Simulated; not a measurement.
**Mg(0001) / 6.0 Å vacuum / Sc(0001) under bias**

Do two unlike metals across vacuum rectify? Test case: Mg(0001) / 6.0 Å vacuum / Sc(0001).

Main program and level: unnamed code; plane-wave DFT, LDA, PAW files; density and current solved under bias between two reservoirs (Landauer), atoms on ideal sites; PAW set soft_1.

### Step 1. Starting point

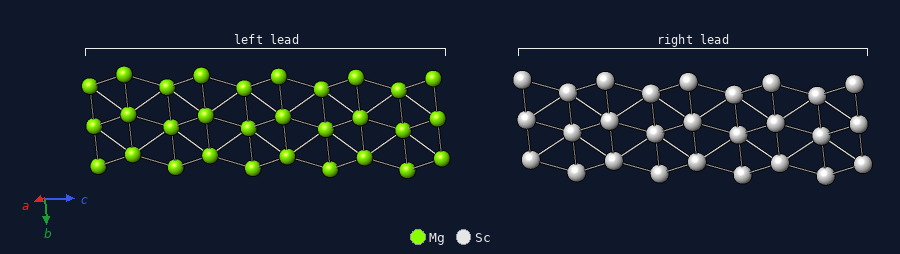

The starting structure, seen from the side, with the c axis across the page (magnesium green, scandium white). 1×3×1 cells are drawn.

The cell holds 19 atoms: 10 Mg and 9 Sc. Cell: a = 3.209 Å, b = 3.209 Å, c = 65.846 Å, α = 90.0°, β = 90.0°, γ = 120.0°. It derives from Mg and Sc. Regions: left lead, 10 atoms (10 Mg); right lead, 9 atoms (9 Sc). Vacuum lies along c.

### Step 2. Under bias

The density is solved on a 7×7 mesh with one point along the slab's normal, since vacuum closes the cell; the transmission takes a finer 16×16 mesh, because tunnelling weighs small parts of the zone. The current is taken at 300 K, and the energy step of 0.036 eV resolves that Fermi function; the density is filled with the wider smearing of 0.1 eV, which the coarser mesh needs. The outer part of each lead acts as a reservoir. Both signs of the bias are run because the two electrodes differ.

Input file input.yaml:

```yaml
crystal:
  lattice:
    - [3.20927, 0.0, 0.0]
    - [-1.604635, 2.7793093476, 0.0]
    - [0.0, 0.0, 65.8457763654]
  atoms:
    - { symbol: Mg, position: [0.3333333333, 0.6666666667, 0.1063090207] }
    - { symbol: Mg, position: [0.6666666667, 0.3333333333, 0.1458736692] }
    - { symbol: Mg, position: [0.3333333333, 0.6666666667, 0.1854383177] }
    - { symbol: Mg, position: [0.6666666667, 0.3333333333, 0.2250029663] }
    - { symbol: Mg, position: [0.3333333333, 0.6666666667, 0.2645676148] }
    - { symbol: Mg, position: [0.6666666667, 0.3333333333, 0.3041322634] }
    - { symbol: Mg, position: [0.3333333333, 0.6666666667, 0.3436969119] }
    - { symbol: Mg, position: [0.6666666667, 0.3333333333, 0.3832615605] }
    - { symbol: Mg, position: [0.3333333333, 0.6666666667, 0.422826209] }
    - { symbol: Mg, position: [0.6666666667, 0.3333333333, 0.4623908576] }
    - { symbol: Sc, position: [0.6666666667, 0.3333333333, 0.5535128753] }
    - { symbol: Sc, position: [0.3333333333, 0.6666666667, 0.5960351383] }
    - { symbol: Sc, position: [0.6666666667, 0.3333333333, 0.6385574013] }
    - { symbol: Sc, position: [0.3333333333, 0.6666666667, 0.6810796643] }
    - { symbol: Sc, position: [0.6666666667, 0.3333333333, 0.7236019273] }
    - { symbol: Sc, position: [0.3333333333, 0.6666666667, 0.7661241903] }
    - { symbol: Sc, position: [0.6666666667, 0.3333333333, 0.8086464533] }
    - { symbol: Sc, position: [0.3333333333, 0.6666666667, 0.8511687163] }
    - { symbol: Sc, position: [0.6666666667, 0.3333333333, 0.8936909793] }
kpoints:
  mp_grid: { grid: [7, 7, 1] }
hamiltonian:
  xc: lda
  pseudopotentials: { kind: paw, paw: { folder: soft_1 }, xc_functional: pbe }
scf:
  occupations: { method: fermi_dirac, width: 0.1 }
  max_iter: 80
output:
  current_voltage:
    leads: [[4, 6], [13, 15]]
    bias: [0.5, -0.5, 1.0, -1.0]
    kmesh: [16, 16]
    de: 0.036
    electrode_ends: [9, 10]
  write_potential: true
  write_density: true
  volumetric_format: npy
  elf: true
```

The run is started by

```console
> dft run input.yaml --threads 4 --pin off --max-ram 15360MiB --backend cpu --events-out ev --progress --plain --runs-dir out
```

Numbers of over 12 decimals in the logs are rounded to 6 here.

What it wrote:

```text
Engine: dft, x86_64-unknown-linux-gnu
Pseudopotentials: kind: paw
Pseudopotential: Mg, paw, valence charge 10, recommended cutoff 420 eV (normal), soft_1/Mg.paw
Pseudopotential: Sc, paw, valence charge 11, recommended cutoff 420 eV (normal), soft_1/Sc.paw
Functional definition: SPW92
  exchange = slater_x
  correlation = pw_c
Crystal: 19 atoms, lattice volume = 587.315 Å³
Basis set: ecut = 420 eV, 11645 PW (Γ)
Bands: 120, of which v1, the nominal top of the filled ones, is band 100 counted from 1 (99 counted from 0)
Symmetry: 6 space group operations
Space group: P3m1 (ITA 156), of the structure as read, at distance tolerance 8.4e-5 Å
k-points: 8 of 49 (time reversal used)
Non-local potential: Mg, projectors of the file, l = 0: 3, l = 1: 2, l = 2: 1
Non-local potential: Sc, projectors of the file, l = 0: 3, l = 1: 2, l = 2: 3, l = 3: 1
PAW form: soft (Blöchl's): semilocal exchange-correlation on the pseudo side does not see the compensation charge
PAW frozen core: Mg, regenerated for the run's functional, and the local potential with it (the file was generated under x = pbe(κ = 0.804, μ = 0.219515), c = pbe(β = 0.066725))
PAW frozen core: Sc, regenerated for the run's functional, and the local potential with it (the file was generated under x = pbe(κ = 0.804, μ = 0.219515), c = pbe(β = 0.066725))
PAW one-centre angular grid: Mg, 110 points (default); XC on 64 Gauss nodes
PAW one-centre angular grid: Sc, 590 points (default); XC on 64 Gauss nodes
Initial wavefunctions: pseudopotential atomic-orbital guess
Functional: x = slater, c = lda
SCF iter   1: F=—  HF=-37825.774176 eV  |F-HF|=—  |Δ(HF+E_count)|=         —  Δρ=3.60e-2  dr2=4.58e3  ethr=3.10e-3  ⟨swp⟩=13.8  Hψ=3923  notcnv=0
preconditioner: auto → LDOS  [metal: Δε(μ)=0.061 eV  Ē_g=2.715 eV  σ=0.100 eV  W_gap=0.15  n_scr=76 (ndim 8)  ℏωp=10.5 eV  f_vac=0.185  D(μ)=18.05/eV (n_scr^D=138)  β→1.0]
SCF iter   2: F=—  HF=-37816.399203 eV  |F-HF|=—  |Δ(HF+E_count)|=    9.37e0  Δρ=2.42e-2  dr2=1.56e2  ethr=3.10e-3  ⟨swp⟩=13.5  Hψ=5018  notcnv=0  defer=4
SCF iter   3: F=—  HF=-37814.657614 eV  |F-HF|=—  |Δ(HF+E_count)|=    1.74e0  Δρ=8.59e-3  dr2=7.02e0  ethr=3.10e-3  ⟨swp⟩=6.1  Hψ=2202  notcnv=0  defer=3
SCF iter   4: F=—  HF=-37814.441656 eV  |F-HF|=—  |Δ(HF+E_count)|=   2.16e-1  Δρ=3.05e-3  dr2=7.42e-1  ethr=3.10e-3  ⟨swp⟩=3.5  Hψ=1316  notcnv=0
SCF iter   5: F=—  HF=-37814.433478 eV  |F-HF|=—  |Δ(HF+E_count)|=   8.18e-3  Δρ=8.30e-4  dr2=1.22e-2  ethr=3.73e-4  ⟨swp⟩=3.5  Hψ=1213  notcnv=0
SCF iter   6: F=—  HF=-37814.434865 eV  |F-HF|=—  |Δ(HF+E_count)|=   1.39e-3  Δρ=3.77e-4  dr2=2.53e-2  ethr=6.11e-6  ⟨swp⟩=5.8  Hψ=2198  notcnv=0  defer=1
SCF iter   7: F=—  HF=-37814.434517 eV  |F-HF|=—  |Δ(HF+E_count)|=   3.47e-4  Δρ=1.40e-4  dr2=5.46e-4  ethr=6.11e-6  ⟨swp⟩=1.8  Hψ=1028  notcnv=0
SCF iter   8: F=—  HF=-37814.434614 eV  |F-HF|=—  |Δ(HF+E_count)|=   9.65e-5  Δρ=5.51e-5  dr2=2.77e-4  ethr=2.74e-7  ⟨swp⟩=4.0  Hψ=1486  notcnv=0
SCF iter   9: F=—  HF=-37814.434584 eV  |F-HF|=—  |Δ(HF+E_count)|=   2.97e-5  Δρ=2.65e-5  dr2=5.70e-5  ethr=1.39e-7  ⟨swp⟩=2.0  Hψ=1103  notcnv=0
SCF iter  10: F=—  HF=-37814.434412 eV  |F-HF|=—  |Δ(HF+E_count)|=   1.72e-4  Δρ=8.96e-6  dr2=4.55e-6  ethr=2.86e-8  ⟨swp⟩=3.9  Hψ=1517  notcnv=0  defer=1
SCF iter  11: F=—  HF=-37814.434412 eV  |F-HF|=—  |Δ(HF+E_count)|=   4.02e-7  Δρ=2.86e-6  dr2=3.99e-7  ethr=2.29e-9  ⟨swp⟩=3.6  Hψ=1663  notcnv=0
SCF iter  12: F=-37814.434412 eV  HF=-37814.434412 eV  |F-HF|=6.00e-9  |Δ(HF+E_count)|=   2.70e-8  Δρ=8.42e-7  dr2=9.06e-9  ethr=5.03e-11  ⟨swp⟩=29.9  Hψ=3630  notcnv=0
SCF 1 converged in 12 iterations: F = -37814.434412 eV  dr2 = 9.06e-9
[...]
bias +0 V, iteration  1: dr2 9.90e-3 eV, mean Fermi level 4.6888 eV
bias +0 V, iteration  2: dr2 2.25e-4 eV, mean Fermi level 4.6921 eV
bias +0 V, iteration  3: dr2 1.17e-4 eV, mean Fermi level 4.6922 eV
bias +0 V, iteration  4: dr2 9.97e-6 eV, mean Fermi level 4.6926 eV
bias +0 V, iteration  5: dr2 7.36e-7 eV, mean Fermi level 4.6928 eV
bias +0 V, iteration  6: dr2 8.04e-8 eV, mean Fermi level 4.6928 eV
bias +0.5 V, iteration  1: dr2 2.89e2 eV, mean Fermi level 4.8307 eV
bias +0.5 V, iteration  2: dr2 9.83e0 eV, mean Fermi level 4.7275 eV
bias +0.5 V, iteration  3: dr2 1.77e-1 eV, mean Fermi level 4.7000 eV
bias +0.5 V, iteration  4: dr2 5.57e-3 eV, mean Fermi level 4.6957 eV
bias +0.5 V, iteration  5: dr2 1.95e-4 eV, mean Fermi level 4.6947 eV
bias +0.5 V, iteration  6: dr2 9.20e-5 eV, mean Fermi level 4.6944 eV
bias +0.5 V, iteration  7: dr2 4.78e-6 eV, mean Fermi level 4.6945 eV
bias +0.5 V, iteration  8: dr2 4.44e-7 eV, mean Fermi level 4.6945 eV
[...]
bias -1 V, iteration  6: dr2 1.07e-5 eV, mean Fermi level 4.6977 eV
bias -1 V, iteration  7: dr2 9.08e-7 eV, mean Fermi level 4.6976 eV
bias -1 V, iteration  8: dr2 4.85e-7 eV, mean Fermi level 4.6976 eV
bias -1 V, iteration  9: dr2 1.04e-7 eV, mean Fermi level 4.6976 eV
bias -1 V, iteration 10: dr2 1.62e-8 eV, mean Fermi level 4.6976 eV
transmission: 111 of 1110 steps passed
transmission: 222 of 1110 steps passed
[...]
transmission: 1110 of 1110 steps passed
WARN: The output density's exchange-correlation potential varies sharply where the density is thin. Do not read a vacuum level from v_tot or v_xc, or from such a field of the output density. On a cell that repeats whose density bears no net charge and no dipole along the vacuum's axis use v_es (v_loc + v_h of the components); under efield.dipole_correction with no amplitude use v_es + v_field, which holds any externa [...]
SCF converged after 12 iterations
Free energy (F): -37814.434412 eV
Harris-Foulkes:  -37814.434412 eV  (|F-HF|=6.00e-9)
Internal energy: -37813.647211 eV  (E = F + TS)
E sigma→0 (E₀):  -37814.040812 eV
Entropy (-TS):   -0.787201 eV (-41.432 meV/atom)
Fermi energy:    4.688210 eV
--- Per-component energies (eV) ---
  E_band       = -5625.773438
  E_kinetic    = 2544.254517
  E_local      = -129562.464065  (includes V_loc(G=0)·N_el)
  E_nonlocal   = 3283.702896
  E_hartree    = 60695.093163
  E_xc         = -1009.817911
  E_vxc        = -1264.162606  (∫ρ·V_xc dr)
  E_paw        = -11307.777571  (= ΣΔE_a)
  E_vpaw       = -2017.281756  (= ΣTr[D̂ρ^β])
  E_aug_tail   = -0.001055  (compensation charges beyond the density's cutoff)
  E_ewald      = 37539.113714
  E_core_change = 4.249102  (= ΣΔE_core)
  E_smearing   = -0.787201  (= −TS)
  E_closure    = -0.000000  (closes the sum)
  Σ components = -37814.434412   (vs F -37814.434412, Δ=0.00e0)
--- Band table (eV; the first three rows and the last of 8) ---
  k-point 0: bands = [... 96 lower, 4.3502, 4.6417, 4.6920, 4.7522, 4.8180, 4.9354, 5.1103, 5.3138, ... 16 higher]
  k-point 1: bands = [... 96 lower, 4.4455, 4.5365, 4.6430, 4.7470, 4.8648, 4.9866, 5.1538, 5.3712, ... 16 higher]
  k-point 2: bands = [... 96 lower, 4.3437, 4.5070, 4.6633, 4.7710, 4.8486, 5.0039, 5.1087, 5.1329, ... 16 higher]
  k-point 7: bands = [... 96 lower, 4.6065, 4.6950, 4.7687, 4.8391, 4.9375, 4.9685, 4.9926, 5.0527, ... 16 higher]
--- Current–voltage curve ---
  leads      : [4, 6] from 7.00 to 30.45 and [13, 15] from 36.45 to 58.85 Å, reservoirs outside 21.92 and 44.59
  electrodes : end at 30.45 and 36.45 Å
  density    : 199 bands, filled at a thermal energy of 1.000e-1 eV; current at 300 K
  bias (V)   current (A)   every other point   every other energy   edges, levels   drop (V)   electrons moved   misfit (meV)   iterations
        +0      0.0000e0            0.0000e0             0.0000e0        0.0000e0     +0.000            0.00e0          131.2   6
      +0.5     4.5772e-6           4.6767e-6            4.5776e-6       8.2752e-9     +0.464           6.83e-3          117.3   10
      -0.5    -3.8017e-6          -3.8080e-6           -3.8021e-6       7.4723e-8     -0.465          -7.17e-3          135.6   9
        +1     5.5441e-6           5.6892e-6            5.5277e-6       5.5810e-9     +0.951           1.59e-2          106.5   8
        -1    -5.5533e-6          -5.5384e-6           -5.5527e-6      6.1328e-10     -0.944          -1.60e-2          137.3   10
  At 0 V the conductance is 1.2151e-5 S, 1.3623e14 S/m².
```

Run time: 8 min. Hardware: 4 threads of AMD EPYC 9R14 (Zen 4), shared host; peak memory 2.9 GiB.

The column dr2 measures how far the density is from self-consistency, as an energy; F and HF (Harris–Foulkes) agree once it is small.

This step gave:

```
free energy                               : -37814.4344 eV
energy at zero smearing                   : -37814.0408 eV
Fermi energy                              : 4.688 eV
conductance at 0 V                        : 1.36e14 S/m²
conductance at 0 V per cell               : 0.1568 G₀
current at 0.5 V                          : 4.58e-6 A
voltage drop at 0.5 V                     : 0.4642 V
current at -0.5 V                         : -3.80e-6 A
voltage drop at -0.5 V                    : -0.4647 V
current at 1 V                            : 5.54e-6 A
voltage drop at 1 V                       : 0.9507 V
current at -1 V                           : -5.55e-6 A
voltage drop at -1 V                      : -0.9444 V
cell area                                 : 8.920 Å²
I/V at the lowest positive bias, per cell : 0.1181 G₀
```

Cell area 8.920 Å². Table of current through one cell, I by bias:

| bias (V) | current through one cell, I (μA) |
| --- | --- |
| -1.000 | -5.55 |
| -0.500 | -3.80 |
| 0.000 | 0 |
| 0.500 | 4.58 |
| 1.000 | 5.54 |

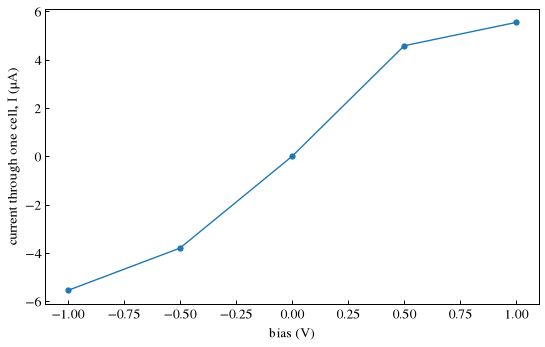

Current through one cell, I against bias.

Curves for up to five of the biases; the window between the two Fermi levels is ±V/2. Transmission per spin, zone mean against energy, zero at the mean Fermi level; read off at these points:

| energy (eV) | 0 V | 0.5 V | -0.5 V | 1 V | -1 V |
| --- | --- | --- | --- | --- | --- |
| -0.60 | - | - | - | 0.0505 | 0.00917 |
| -0.40 | - | 0.0565 | 0.00294 | 0.0996 | 0.00847 |
| -0.36 | - | 0.0635 | 0.00342 | 0.114 | 0.00818 |
| -0.20 | 0.0650 | 0.130 | 0.0201 | 0.113 | 0.00633 |
| -0.11 | 0.112 | 0.150 | 0.0424 | 0.0873 | 0.00639 |
| 0.00 | 0.160 | 0.129 | 0.0901 | 0.0767 | 0.0222 |
| 0.07 | 0.172 | 0.133 | 0.131 | 0.0528 | 0.0366 |
| 0.20 | 0.151 | 0.0829 | 0.184 | 0.0439 | 0.103 |
| 0.25 | 0.135 | 0.0761 | 0.188 | 0.0400 | 0.138 |
| 0.40 | - | 0.0564 | 0.172 | 0.0321 | 0.215 |
| 0.43 | - | 0.0504 | 0.161 | 0.0478 | 0.219 |
| 0.60 | - | - | - | 0.0395 | 0.204 |

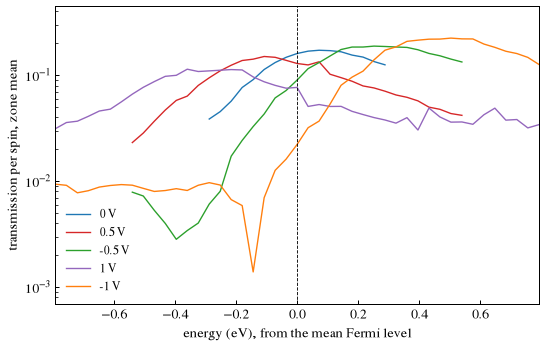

Transmission per spin, zone mean against energy.

Table of open channels of the leads at 0 V, zone mean by energy, zero at the Fermi level:

| energy (eV) | channels left | channels right |
| --- | --- | --- |
| -0.288 | 0.848 | 0.879 |
| -0.252 | 0.918 | 0.973 |
| -0.216 | 0.848 | 1.04 |
| -0.180 | 0.895 | 1.07 |
| -0.144 | 0.895 | 1.16 |
| -0.108 | 0.941 | 1.32 |
| -0.072 | 0.941 | 1.33 |
| -0.036 | 1.04 | 1.45 |
| 0.000 | 1.08 | 1.27 |
| 0.036 | 1.06 | 1.25 |
| 0.072 | 1.06 | 1.25 |
| 0.108 | 1.06 | 1.08 |
| 0.144 | 1.01 | 1.04 |
| 0.180 | 1.08 | 0.730 |
| 0.216 | 1.06 | 0.637 |
| 0.252 | 1.01 | 0.637 |
| 0.288 | 0.988 | 0.590 |

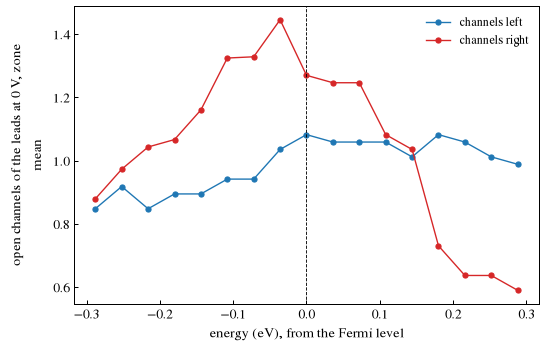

Open channels of the leads at 0 V, zone mean against energy.

The Hartree potential energy less that at 0 V, planar mean (0.5 V) oscillates, so the rows of the table below give means over windows of 10 Å about each position, cut where the curve ends. Its maxima inside the range that stand out by 2 % of the span (Å: eV): 8.1: 0.252, 36.5: -0.215, 40.6: -0.226, 43.6: -0.225. Its minima: 35.8: -0.231, 39.3: -0.238, 41.9: -0.240, 60.3: -0.257.

Table of Hartree potential energy less that at 0 V, planar mean by z; means over each step:

| z (Å) | 0.5 V (eV) | -0.5 V (eV) | 1 V (eV) | -1 V (eV) |
| --- | --- | --- | --- | --- |
| 0 | 0.111 | -0.108 | 0.227 | -0.214 |
| 10 | 0.246 | -0.243 | 0.496 | -0.492 |
| 20 | 0.234 | -0.233 | 0.479 | -0.474 |
| 30 | 0.151 | -0.170 | 0.300 | -0.333 |
| 40 | -0.228 | 0.229 | -0.470 | 0.467 |
| 50 | -0.241 | 0.247 | -0.486 | 0.494 |
| 60 | -0.214 | 0.220 | -0.427 | 0.437 |

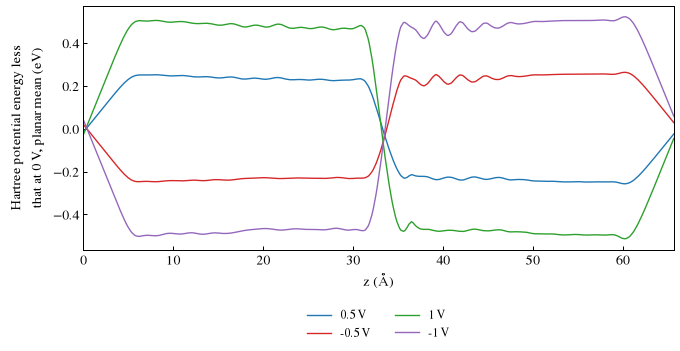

Hartree potential energy less that at 0 V, planar mean against z.

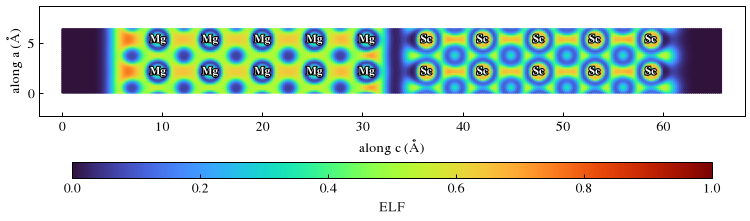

ELF in the ca plane at fractional y = 0.333, with atoms of Mg and Sc within 0.2 Å of it. It is the smooth field of the valence electrons, not physical close to the nuclei.

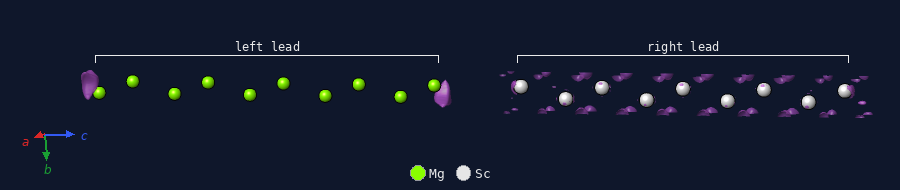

Surface of ELF = 0.7.

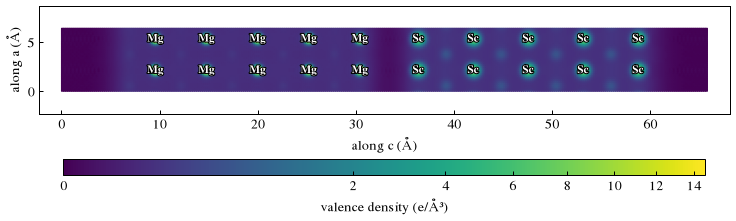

Valence density in the ca plane at fractional y = 0.333, with atoms of Mg and Sc within 0.2 Å of it. It is the smooth field of the valence electrons, not physical close to the nuclei. The colour scale is stretched toward low values.

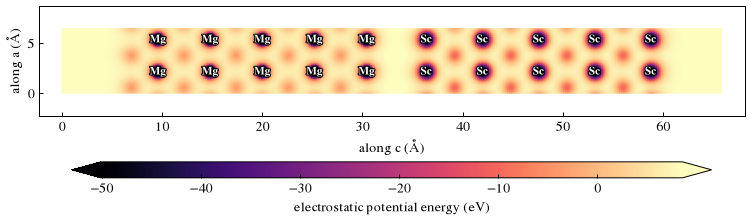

Electrostatic potential energy in the ca plane at fractional y = 0.333, with atoms of Mg and Sc within 0.2 Å of it. With pseudopotentials it is smooth inside the atoms' cores, unlike the true potential.

The biased cycles converged, and the potential of a lead differs from one period to the next by at most 137 meV, more than the few hundredths of an eV wanted.

By hand: at 1 V the transmission averages 0.0717 per spin between −V/2 and V/2, so I ≈ G0 T V = 7.748×10⁻⁵ S × 0.0717 × 1 V = 5.6e-6 A, against 5.5e-6 A from the program's sum.

### Step 3. Slope of the curve

This step: plane-wave DFT, LDA, PAW files; density and current solved under bias between two reservoirs (Landauer), differences of the sweep; PAW set soft_1.

dI/dV by differences against bias:

| bias (V) | dI/dV by differences (G0 a cell) |
| --- | --- |
| -0.750 | 0.0452 |
| -0.250 | 0.0981 |
| 0.250 | 0.118 |
| 0.750 | 0.0250 |

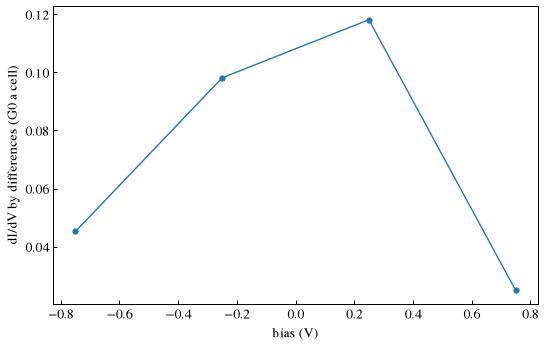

dI/dV by differences against bias.

Rectification, by row:

| \|V\| (V) | I(+V) / \|I(-V)\| |
| --- | --- |
| 0.5 | 1.204 |
| 1 | 0.9983 |

### Step 4. Outcome

- conductance at 0 V: 1.4e14 S/m²
- current density at -1 V: -6.23e13 A/m²
- current density at -0.5 V: -4.26e13 A/m²
- current density at 0.5 V: 5.13e13 A/m²
- current density at 1 V: 6.22e13 A/m²
- voltage drop at 1 V: 0.951 V

**Reading.** The junction passes 6.2e13 A/m² at 1 V and has a conductance of 1.4e14 S/m² at 0 V. With 0.16 G0 per surface cell the junction lies between tunnelling and contact. 95.1 % of the bias falls between the cuts in the two leads at 1 V, the rest at the reservoirs. From 0.5 to 1 V in size, I/V changes by a factor of 0.61 on the positive branch (sublinear) and 0.73 on the negative one (sublinear). The conductance at 0 V is 1.3 times I/V at 0.5 V: the 0 V transmission averaged over ±0.25 eV is 0.14; the step from there to 0.12 is the change of the transmission under bias. At ±1 V the two directions differ by 0.17 % (2.7 % on the half mesh), too little to show a rectification. The leads' potential fails to repeat by up to 137 meV, more than the few hundredths of an eV wanted. On every other k-point the current differs by up to 2.6 % (at 1 V), a sign, though no proof, that the mesh serves. Sc(0001) is compressed by 3.0 % in plane to fit Mg(0001), at its own atomic volume.

[Logs are printed without paths, hosts, clocks, repeated set-up lines and the standing remarks that a program may print on its own settings, such as how far it seeks lower states.]

[Hosts, paths, dates, database ids (printed as entryN), source tags and the programs' standing remarks are cut or masked in the printed files.]
